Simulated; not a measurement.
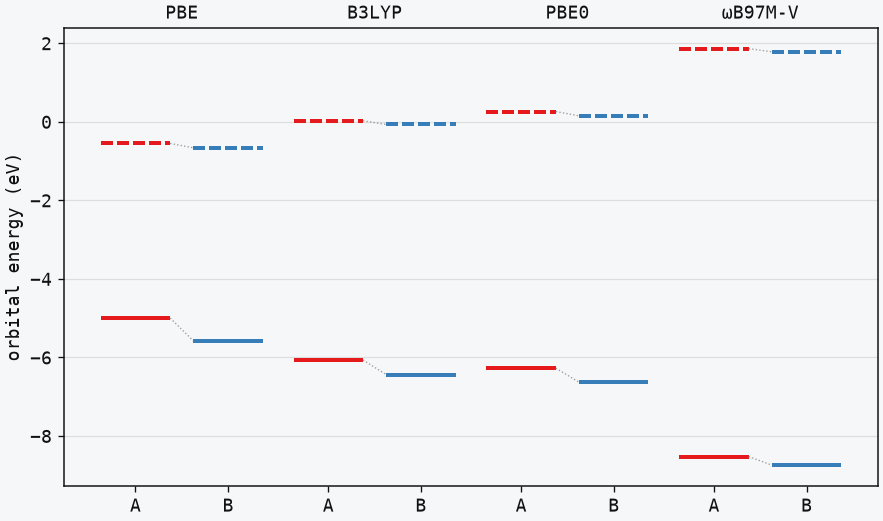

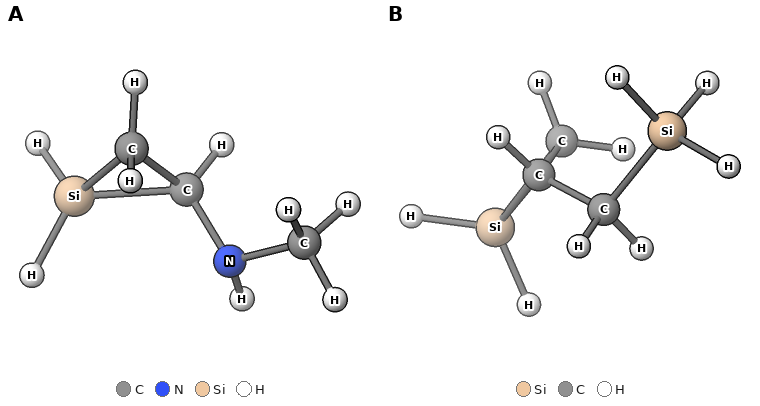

One change: A, C₃H₉NSi (SMILES CN[C@@H]1C[SiH2]1), becomes B, C₃H₁₀Si₂ (SMILES [SiH3]C[C@H]1C[SiH2]1). CH₄N (bound through N) on C is replaced by CH₅Si (bound through C). HOMO (solid) and LUMO (dashed) computed in def2-TZVPP at PBE0-D4/def2-TZVP geometries, both minima by their frequencies, gas phase. Empty levels above zero depend strongly on the basis.

> What does the change do to HOMO and LUMO?

PBE: the HOMO falls by 0.58 eV, the LUMO falls by 0.11 eV, and the separation goes from 4.45 to 4.91 eV. B3LYP: the HOMO falls by 0.37 eV, the LUMO falls by 0.09 eV, and the separation goes from 6.09 to 6.37 eV. PBE0: the HOMO falls by 0.36 eV, the LUMO falls by 0.11 eV, and the separation goes from 6.53 to 6.78 eV. ωB97M-V: the HOMO falls by 0.22 eV, the LUMO falls by 0.08 eV, and the separation goes from 10.39 to 10.53 eV.

> Do the functionals agree on the effect?

They agree on the direction for both levels; the HOMO shift lies between −0.58 and −0.22 eV and the LUMO shift between −0.11 and −0.08 eV, while the separations themselves differ by up to 5.9 eV between functionals.

Known limits of this run: one conformer of each flexible molecule.
